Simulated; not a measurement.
## Geometry relaxation, with input and output: TaH$_{4}$ClO$_{3}$F$_{2}$ (part 1 of 2)

- system: TaH$_{4}$ClO$_{3}$F$_{2}$
- method: RKS B3LYP-D4/def2-SVP

The input holds or restrains some coordinates. It belongs to a series of runs on one base structure; here: pulled along the bonds that form and break, towards end B. Figures and captions count atoms from 1; the log counts them from 0 in places.

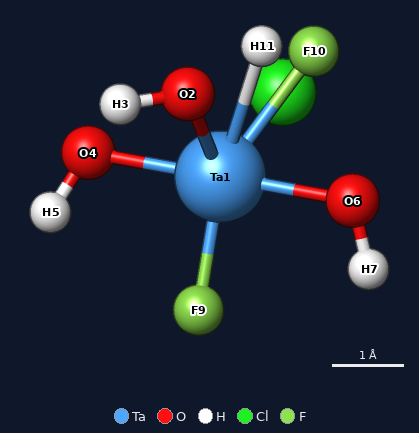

Figure 1. The input geometry (ball-and-stick view, seen at a tilt; atoms are numbered from 1 in the order of the input). Sticks mark near contacts. Bond lengths as drawn: Cl–Ta 2.47 Å, F–Ta 1.93 to 2.23 Å, H–O 1.01 Å, H–Ta 2.31 Å and O–Ta 2.02 to 2.37 Å.

The input:
```yaml
crystal:
  periodic: [false, false, false]
  atoms:
    - { symbol: Ta, position_ang: [0.0, 0.0, 0.0] }
    - { symbol: O, position_ang: [2.37, 0.0, 0.0] }
    - { symbol: H, position_ang: [2.7071, -0.5308, 0.7903] }
    - { symbol: O, position_ang: [0.0, 0.0, 2.02] }
    - { symbol: H, position_ang: [-0.2547, -0.9174, 2.3571] }
    - { symbol: O, position_ang: [0.0, 0.0, -2.02] }
    - { symbol: H, position_ang: [-0.6343, -0.71, -2.3571] }
    - { symbol: Cl, position_ang: [-1.235, 2.139, 0.0] }
    - { symbol: F, position_ang: [-0.965, -1.6714, 0.0] }
    - { symbol: F, position_ang: [0.7032, 1.8834, -0.965] }
    - { symbol: H, position_ang: [1.8595, 1.2237, -0.627] }
basis:
  gaussian: { orbitals: def2-SVP }
hamiltonian:
  xc: b3lyp
  dispersion: d4
relax:
  f_tol: 0.15
  max_steps: 25
  restrain:
    - { distance: [0, 9], at: 1.93, k: 30.0 }
    - { distance: [10, 1], at: 1.01, k: 30.0 }
    - { distance: [0, 1], at: 3.22, k: 30.0 }
    - { distance: [10, 9], at: 2.12, k: 30.0 }
output:
  orbitals: {}
```

Run on 4 threads of Arm Neoverse V1, 24 GiB of memory available, shared host.

Launched with:
```bash
dft run input.yaml --threads 4 --pin off --max-ram 5120MiB --backend cpu --events-out ev --progress --plain --runs-dir out
```

The program's output:
```
The last accepted step is kept in [file] (removed where the run ends without a failure and the disk answers)
Engine: dft, aarch64-unknown-linux-gnu
Functional definition: B3LYP
  parameter a0 = 0.2
  parameter ax = 0.72
  parameter ac = 0.81
  exchange = (1 - a0 - ax)*slater_x + ax*b88_x + a0*exact_x
  correlation = (1 - ac)*vwn_rpa_c + ac*lyp_c
1441 factors; integrals over basis functions are off by at most 3.4e-4 eV
mean field evaluation 1: about -25684.6947 eV, gradient 1.0e2 eV
mean field evaluation 2: about -25386.0193 eV, gradient 3.4e2 eV
mean field evaluation 4: about -25704.3678 eV, gradient 2.6e1 eV
mean field evaluation 8: about -25705.5697 eV, gradient 4.6e-1 eV
mean field evaluation 16: about -25705.6438 eV, gradient 1.8e-3 eV
mean field -25705.64383937 eV, -944.6649871857 hartree, gradient 7.0e-5 eV, S^2 0.000000; 0 other end points of the search recorded, 0 dependent functions left out
the calculation of the forces begins
reference -25705.64416791 eV, -944.6649992594 hartree; 38, 38 occupied and 102, 102 virtual orbitals, 1441 factors
relax step   1: F+E_penalty+E_count = -25706.02369254 eV  Δ(F+E_penalty+E_count) = +0.000e0 eV  max|allowed force component| = 7.193e0 eV/Å  E_restraint = 23.67514784 eV  max|allowed force component, restraints' pulls added| = 2.264e1 eV/Å  Δτ_max = 0.0000 Å  (33 SCF iters, accepted)
  distance Ta 0 - F 9 = 2.2300 Å
  distance H 10 - O 1 = 1.4667 Å
  distance Ta 0 - O 1 = 2.3700 Å
  distance H 10 - F 9 = 1.3735 Å
these checks for a lower state are left out or cut short: starts, cluster_reference, orbital_swaps, neighbouring_geometries, increment
1441 factors; integrals over basis functions are off by at most 3.5e-4 eV
mean field -25705.62702843 eV, -944.6643693949 hartree, gradient 2.3e-5 eV, S^2 0.000000; 0 other end points of the search recorded, 0 dependent functions left out
[... from here on the field's lines of each further geometry are left out, up to the last ...]
relax step   2: F+E_penalty+E_count = -25705.99830238 eV  Δ(F+E_penalty+E_count) = +2.539e-2 eV  max|allowed force component| = 5.692e0 eV/Å  E_restraint = 10.64135001 eV  max|allowed force component, restraints' pulls added| = 1.689e1 eV/Å  Δτ_max = 0.1948 Å  (40 SCF iters, accepted)
relax step   3: F+E_penalty+E_count = -25706.59483952 eV  Δ(F+E_penalty+E_count) = -5.965e-1 eV  max|allowed force component| = 4.648e0 eV/Å  E_restraint = 3.67220904 eV  max|allowed force component, restraints' pulls added| = 9.307e0 eV/Å  Δτ_max = 0.1949 Å  (39 SCF iters, accepted)
relax step   4: F+E_penalty+E_count = -25707.86801452 eV  Δ(F+E_penalty+E_count) = -1.273e0 eV  max|allowed force component| = 3.996e0 eV/Å  E_restraint = 0.60556870 eV  max|allowed force component, restraints' pulls added| = 5.442e0 eV/Å  Δτ_max = 0.1947 Å  (40 SCF iters, accepted)
relax step   5: F+E_penalty+E_count = -25709.18446956 eV  Δ(F+E_penalty+E_count) = -1.316e0 eV  max|allowed force component| = 2.153e0 eV/Å  E_restraint = 0.06472885 eV  max|allowed force component, restraints' pulls added| = 2.153e0 eV/Å  Δτ_max = 0.1948 Å  (40 SCF iters, accepted)
relax step   6: F+E_penalty+E_count = -25710.21006933 eV  Δ(F+E_penalty+E_count) = -1.026e0 eV  max|allowed force component| = 1.206e0 eV/Å  E_restraint = 0.00882399 eV  max|allowed force component, restraints' pulls added| = 1.197e0 eV/Å  Δτ_max = 0.1948 Å  (38 SCF iters, accepted)
relax step   7: F+E_penalty+E_count = -25710.78739451 eV  Δ(F+E_penalty+E_count) = -5.773e-1 eV  max|allowed force component| = 1.739e0 eV/Å  E_restraint = 0.00347510 eV  max|allowed force component, restraints' pulls added| = 1.902e0 eV/Å  Δτ_max = 0.1949 Å  (38 SCF iters, accepted)
relax step   8: F+E_penalty+E_count = -25711.09199920 eV  Δ(F+E_penalty+E_count) = -3.046e-1 eV  max|allowed force component| = 1.316e0 eV/Å  E_restraint = 0.00308535 eV  max|allowed force component, restraints' pulls added| = 1.016e0 eV/Å  Δτ_max = 0.1998 Å  (38 SCF iters, accepted)
relax step   9: F+E_penalty+E_count = -25711.22245740 eV  Δ(F+E_penalty+E_count) = -1.305e-1 eV  max|allowed force component| = 1.003e0 eV/Å  E_restraint = 0.00836895 eV  max|allowed force component, restraints' pulls added| = 4.809e-1 eV/Å  Δτ_max = 0.1744 Å  (31 SCF iters, accepted)
relax step  10: F+E_penalty+E_count = -25711.27588230 eV  Δ(F+E_penalty+E_count) = -5.342e-2 eV  max|allowed force component| = 8.610e-1 eV/Å  E_restraint = 0.01021521 eV  max|allowed force component, restraints' pulls added| = 1.927e-1 eV/Å  Δτ_max = 0.2000 Å  (31 SCF iters, accepted)
relax step  11: F+E_penalty+E_count = -25711.28449836 eV  Δ(F+E_penalty+E_count) = -8.616e-3 eV  max|allowed force component| = 8.037e-1 eV/Å  E_restraint = 0.01128961 eV  max|allowed force component, restraints' pulls added| = 1.991e-1 eV/Å  Δτ_max = 0.1064 Å  (31 SCF iters, accepted)
relax step  12: F+E_penalty+E_count = -25711.29454824 eV  Δ(F+E_penalty+E_count) = -1.005e-2 eV  max|allowed force component| = 8.082e-1 eV/Å  E_restraint = 0.01223009 eV  max|allowed force component, restraints' pulls added| = 1.723e-1 eV/Å  Δτ_max = 0.0762 Å  (33 SCF iters, accepted)
relax step  13: F+E_penalty+E_count = -25711.29739268 eV  Δ(F+E_penalty+E_count) = -2.844e-3 eV  max|allowed force component| = 8.688e-1 eV/Å  E_restraint = 0.01115320 eV  max|allowed force component, restraints' pulls added| = 4.909e-1 eV/Å  Δτ_max = 0.0965 Å  (32 SCF iters, accepted)
relax step  14: F+E_penalty+E_count = -25711.31009000 eV  Δ(F+E_penalty+E_count) = -1.270e-2 eV  max|allowed force component| = 7.493e-1 eV/Å  E_restraint = 0.01248572 eV  max|allowed force component, restraints' pulls added| = 1.689e-1 eV/Å  Δτ_max = 0.2000 Å  (32 SCF iters, accepted)
relax step  15: F+E_penalty+E_count = -25711.31004925 eV  Δ(F+E_penalty+E_count) = +4.075e-5 eV  max|allowed force component| = 9.144e-1 eV/Å  E_restraint = 0.01037686 eV  max|allowed force component, restraints' pulls added| = 5.472e-1 eV/Å  Δτ_max = 0.1998 Å  (32 SCF iters, accepted)
relax step  16: F+E_penalty+E_count = -25711.31295732 eV  Δ(F+E_penalty+E_count) = -2.908e-3 eV  max|allowed force component| = 9.250e-1 eV/Å  E_restraint = 0.00806860 eV  max|allowed force component, restraints' pulls added| = 3.770e-1 eV/Å  Δτ_max = 0.0791 Å  (32 SCF iters, accepted)
relax step  17: F+E_penalty+E_count = -25711.32766087 eV  Δ(F+E_penalty+E_count) = -1.470e-2 eV  max|allowed force component| = 7.145e-1 eV/Å  E_restraint = 0.00982195 eV  max|allowed force component, restraints' pulls added| = 2.337e-1 eV/Å  Δτ_max = 0.2000 Å  (32 SCF iters, accepted)
relax step  18: F+E_penalty+E_count = -25711.33139556 eV  Δ(F+E_penalty+E_count) = -3.735e-3 eV  max|allowed force component| = 8.652e-1 eV/Å  E_restraint = 0.00705930 eV  max|allowed force component, restraints' pulls added| = 8.516e-1 eV/Å  Δτ_max = 0.1658 Å  (31 SCF iters, accepted)
relax step  19: F+E_penalty+E_count = -25711.35849834 eV  Δ(F+E_penalty+E_count) = -2.710e-2 eV  max|allowed force component| = 8.174e-1 eV/Å  E_restraint = 0.00692889 eV  max|allowed force component, restraints' pulls added| = 4.009e-1 eV/Å  Δτ_max = 0.0945 Å  (33 SCF iters, accepted)
relax step  20: F+E_penalty+E_count = -25711.36895537 eV  Δ(F+E_penalty+E_count) = -1.046e-2 eV  max|allowed force component| = 8.120e-1 eV/Å  E_restraint = 0.00691615 eV  max|allowed force component, restraints' pulls added| = 3.201e-1 eV/Å  Δτ_max = 0.0654 Å  (33 SCF iters, accepted)
relax step  21: F+E_penalty+E_count = -25711.39877504 eV  Δ(F+E_penalty+E_count) = -2.982e-2 eV  max|allowed force component| = 8.026e-1 eV/Å  E_restraint = 0.00646410 eV  max|allowed force component, restraints' pulls added| = 3.304e-1 eV/Å  Δτ_max = 0.1935 Å  (31 SCF iters, accepted)
relax step  22: F+E_penalty+E_count = -25711.41842434 eV  Δ(F+E_penalty+E_count) = -1.965e-2 eV  max|allowed force component| = 7.530e-1 eV/Å  E_restraint = 0.00771406 eV  max|allowed force component, restraints' pulls added| = 5.062e-1 eV/Å  Δτ_max = 0.1500 Å  (32 SCF iters, accepted)
relax step  23: F+E_penalty+E_count = -25711.41752274 eV  Δ(F+E_penalty+E_count) = +9.016e-4 eV  max|allowed force component| = 7.760e-1 eV/Å  E_restraint = 0.00806110 eV  max|allowed force component, restraints' pulls added| = 2.049e-1 eV/Å  Δτ_max = 0.1214 Å  (32 SCF iters, rejected (line search))
the calculation of the forces begins
reference -25711.06675198 eV, -944.8642755482 hartree; 38, 38 occupied and 102, 102 virtual orbitals, 1441 factors
relax step  24: F+E_penalty+E_count = -25711.43014054 eV  Δ(F+E_penalty+E_count) = -1.172e-2 eV  max|allowed force component| = 6.361e-1 eV/Å  E_restraint = 0.00969640 eV  max|allowed force component, restraints' pulls added| = 5.636e-2 eV/Å  Δτ_max = 0.0588 Å  (33 SCF iters, accepted)
  distance Ta 0 - F 9 = 1.9253 Å
  distance H 10 - O 1 = 0.9859 Å
  distance Ta 0 - O 1 = 3.2265 Å
  distance H 10 - F 9 = 2.1183 Å
1441 factors; integrals over basis functions are off by at most 1.1e-3 eV
mean field evaluation 192: about -25693.9340 eV, gradient 9.9e1 eV
```

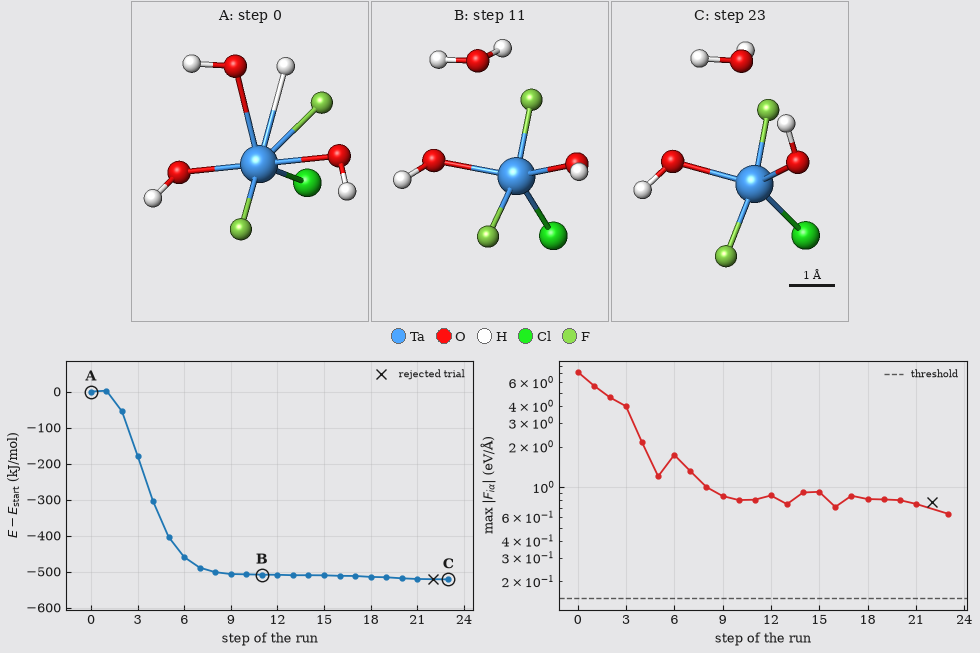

Figure 2. Frames of the restrained relaxation (ball-and-stick view, seen on its broad side) above the curves, on which the letters mark them (the first geometry is step 0 here and step 1 in the log).

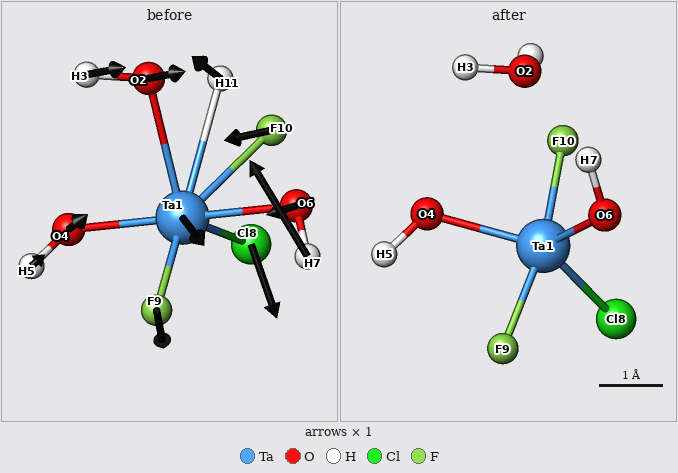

Figure 3. Before (left) and after (right) the restrained relaxation, at one scale (ball-and-stick view, seen on its broad side). The black arrows give the displacements, at true length. The largest move after the best rigid fit is that of H7, 1.80 Å. By element the largest moves are H 1.80 Å, Cl 1.26 Å, F 1.11 Å, O 0.77 Å, Ta 0.75 Å. Among the contacts that change: Ta1–O2 2.370 → 3.227 Å, Ta1–H11 2.313 → 3.099 Å, O2–H11 1.467 → 0.986 Å, Ta1–F10 2.230 → 1.925 Å. New bonds form: O2–H11 (1.47 → 0.99 Å). Bonds break: Ta1–H11 (2.31 → 3.10 Å), Ta1–O2 (2.37 → 3.23 Å). Among the angles that change: O4–Ta1–O6 180.0° → 118.3°, Cl8–Ta1–F10 55.0° → 91.4°, O4–Ta1–Cl8 90.0° → 125.4°. The energy falls by 521.6 kJ/mol in 23 geometry steps. The largest force component goes from 7.2 to 0.64 eV/Å. The line search rejected the trial step at point 22 (counted from 0) and went back. (Atoms are counted from 1 in the order of the input.)

```
mean field -25711.06643371 eV, -944.8642638520 hartree, gradient 1.3e-5 eV, S^2 0.000000; 1 other end points of the search recorded, 0 dependent functions left out
the calculation of the forces begins
reference -25711.06675198 eV, -944.8642755482 hartree; 38, 38 occupied and 102, 102 virtual orbitals, 1441 factors
Total energy: -25711.43045881 eV, -944.8776415278 hartree
Atom 0 at    -0.626343     0.413657    -0.035274 Å, force    -0.069742     0.104089     0.094117 eV/Å
Atom 1 at     2.447673    -0.198849    -0.800687 Å, force     0.201530     0.634215     0.151158 eV/Å
Atom 2 at     2.783951    -0.677358    -0.030254 Å, force    -0.005503    -0.002136    -0.000135 eV/Å
Atom 3 at     0.287192    -0.008135     1.600344 Å, force    -0.029254    -0.034868    -0.005465 eV/Å
Atom 4 at    -0.087801    -0.675082     2.195362 Å, force     0.023533     0.021757    -0.016292 eV/Å
Atom 5 at    -0.037366    -0.399109    -1.613087 Å, force     0.017511    -0.007599     0.005326 eV/Å
Atom 6 at     0.944780    -0.535461    -1.646962 Å, force    -0.030693     0.001686    -0.003964 eV/Å
Atom 7 at    -2.408742     1.896079    -0.240985 Å, force    -0.023530     0.002011    -0.015715 eV/Å
Atom 8 at    -1.816779    -0.996239     0.443087 Å, force    -0.017752     0.035075    -0.009735 eV/Å
Atom 9 at     0.647335     1.852360    -0.157075 Å, force    -0.057465    -0.118170     0.000418 eV/Å
Atom 10 at     2.416901     0.744638    -0.516169 Å, force    -0.008634    -0.636061    -0.199714 eV/Å
Dipole moment:     0.625000    -0.324065     0.367689 e Å
```

Trajectory as extended XYZ (Å, eV, eV/Å), 24 frames, from step=1 to step=24:
```
11
Properties=species:S:1:pos:R:3:forces:R:3 step=1 energy=-25706.02369
Ta    0.0000    0.0000    0.0000    0.7944   3.4976  -0.9532
O     2.3700    0.0000    0.0000   -3.6060  -0.0066  -0.2211
H     2.7071   -0.5308    0.7903   -0.4599   1.6793  -1.1018
O     0.0000    0.0000    2.0200   -0.3887  -2.3616  -1.5783
H    -0.2547   -0.9174    2.3571    0.4035   1.6620  -0.0764
O     0.0000    0.0000   -2.0200   -1.9849  -3.0421   1.2650
H    -0.6343   -0.7100   -2.3571    1.2365   1.0473   0.0828
Cl   -1.2350    2.1390    0.0000   -2.8941  -1.7904   1.9399
F    -0.9650   -1.6714    0.0000    0.6910   1.2057  -0.0654
F     0.7032    1.8834   -0.9650    7.1925  -2.6107   0.7534
H     1.8595    1.2237   -0.6270   -0.9842   0.7195  -0.0449
11
Properties=species:S:1:pos:R:3:forces:R:3 step=2 energy=-25705.99830
Ta   -0.1526    0.0927   -0.0314    1.9069   3.1566  -0.4825
O     2.4997    0.0598   -0.0349   -3.2148   0.6280  -1.1483
H     2.7035   -0.5110    0.7789   -0.5024   2.2155  -1.1462
O    -0.0042   -0.0154    1.9959   -0.3213  -1.5543  -1.8891
H    -0.2526   -0.9077    2.3583    0.3913   1.1132  -0.0541
O    -0.0164   -0.0236   -2.0088   -1.6822  -2.2145   0.9610
H    -0.6301   -0.7099   -2.3616    0.7662   0.1713  -0.2041
Cl   -1.2792    2.1266    0.0243   -3.7684  -0.9446   1.9445
F    -0.9603   -1.6578   -0.0016    0.1342   1.0625  -0.1962
F     0.6455    1.8596   -0.9597    5.6925  -2.0227   0.5489
H     1.9975    1.1031   -0.5610    0.5980  -1.6110   1.6661
11
Properties=species:S:1:pos:R:3:forces:R:3 step=3 energy=-25706.59484
Ta   -0.2497    0.1729   -0.0571    2.4439   1.6657  -0.2095
O     2.5978    0.0911   -0.0678   -2.0236   0.1722  -1.0624
H     2.6979   -0.4802    0.7652   -0.6307   2.4566  -1.2951
O    -0.0071   -0.0274    1.9690   -0.2189  -0.7717  -2.1767
H    -0.2476   -0.8987    2.3575    0.3391   0.6785  -0.0908
O    -0.0342   -0.0436   -1.9994   -1.2839  -1.4279   0.8546
H    -0.6251   -0.7167   -2.3666    0.3261  -0.5260  -0.3956
Cl   -1.3361    2.1230    0.0491   -4.6484   0.2544   2.0249
F    -0.9613   -1.6405   -0.0054   -0.0303   1.2769  -0.2684
F     0.5806    1.8491   -0.9598    4.5702  -1.6726   0.4492
H     2.1355    0.9874   -0.4865    1.1565  -2.1062   2.1699
11
Properties=species:S:1:pos:R:3:forces:R:3 step=4 energy=-25707.86802
Ta   -0.3235    0.2556   -0.0833    2.3583   0.2531   0.0722
O     2.7263    0.0783   -0.0873   -0.0105  -1.0904  -1.4261
H     2.6888   -0.4220    0.7367   -0.5534   1.2030   0.2956
O    -0.0090   -0.0346    1.9073   -0.1768  -0.3941  -1.9219
H    -0.2369   -0.8848    2.3485    0.3760   0.6855  -0.3352
O    -0.0645   -0.0712   -1.9849   -1.1872  -0.9698   0.4366
H    -0.6243   -0.7503   -2.3795    0.2522  -0.6499  -0.2635
Cl   -1.4728    2.1414    0.1023   -3.9956   0.6889   1.4247
F    -0.9683   -1.5960   -0.0164   -0.1587   1.3506  -0.2893
F     0.5587    1.8188   -0.9410    3.1671  -1.2127   0.8874
H     2.2764    0.8813   -0.4040   -0.0714   0.1358   1.1192
11
Properties=species:S:1:pos:R:3:forces:R:3 step=5 energy=-25709.18447
Ta   -0.3444    0.3092   -0.0993    1.2439   0.4827  -0.0592
O     2.8173    0.0172   -0.1103   -0.3798  -0.4035  -1.1684
H     2.6955   -0.3962    0.7563   -0.3366   1.0812   0.1043
O    -0.0024   -0.0367    1.8261    0.0915   0.0209  -1.3043
H    -0.2152   -0.8539    2.3182    0.2873   0.4028  -0.2790
O    -0.1188   -0.1039   -1.9774   -0.8020  -0.2465   0.3322
H    -0.6226   -0.8098   -2.3882    0.0884  -0.6970  -0.1745
Cl   -1.6588    2.1466    0.1601   -2.1531  -0.2487   0.5631
F    -0.9893   -1.5220   -0.0367   -0.3310   0.7831  -0.1759
F     0.6034    1.8012   -0.8849    2.0059  -0.6700   1.0551
H     2.3861    0.8648   -0.3656    0.2855  -0.5050   1.1067
11
Properties=species:S:1:pos:R:3:forces:R:3 step=6 energy=-25710.21007
Ta   -0.3595    0.3563   -0.1154    0.6490   0.4459  -0.5434
O     2.8269   -0.0817   -0.1626   -1.1206   0.6138   0.1578
H     2.7073   -0.3381    0.7787    0.1437   0.6973  -0.6170
O     0.0338   -0.0225    1.7456    0.2514   0.0582  -0.4576
H    -0.1790   -0.8109    2.2782    0.2555   0.3099  -0.2634
O    -0.1942   -0.1028   -1.9769   -0.6457  -0.1785  -0.0121
H    -0.6084   -0.8774   -2.3841    0.2265  -0.1661   0.1180
Cl   -1.8415    2.0826    0.1817   -1.0873  -0.4836   0.1106
F    -1.0400   -1.4520   -0.0545   -0.3571   0.3958  -0.0053
F     0.6987    1.8070   -0.7917    1.0899  -0.4871   0.9789
H     2.5067    0.8560   -0.3009    0.5946  -1.2056   0.5335
```

The B3LYP-D4/def2-SVP relaxation behind this (11 atoms in its input) took 87 s of wall time on 4 threads of Arm Neoverse V1. The machine was shared, so the time is rough. The program was a development build.
